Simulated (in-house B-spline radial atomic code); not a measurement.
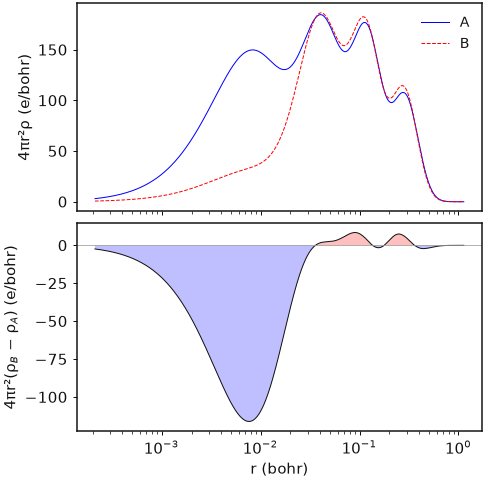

Two charge states of americium were computed: Am⁴²⁺ in [Kr] 4d9 4f8 (4d3/2: 4, 4d5/2: 5, 4f5/2: 3.4286, 4f7/2: 4.5714); Am⁴³⁺ in 2s2 2p6 3s2 3p6 3d10 4s2 4p6 4d10 4f8 (open shells shared over both j by 2j + 1). Method: Dirac-Hartree-Fock, average of configuration, Fermi nucleus, basis-set limit; computed with an in-house B-spline radial code.

The plot shows both radial densities and the radial density of run B less that of run A; on the logarithmic r axis, areas aren't charges.

Which run is A and which is B? Where does the charge move?

A is Am⁴²⁺ in [Kr] 4d9 4f8 (4d3/2: 4, 4d5/2: 5, 4f5/2: 3.4286, 4f7/2: 4.5714); B is Am⁴³⁺ in 2s2 2p6 3s2 3p6 3d10 4s2 4p6 4d10 4f8 (open shells shared over both j by 2j + 1). B holds 1.3 electrons more than A where the difference is positive (most at r = 0.090 bohr) and 2.3 electrons fewer where it is negative (most at r = 0.0076 bohr), a net change of −1. The energy of B less that of A is 254.5 keV.

Timing: of two timed runs behind this, the shorter took 0.57 s of wall time and the longer 0.6 s, on one thread (processor not recorded).
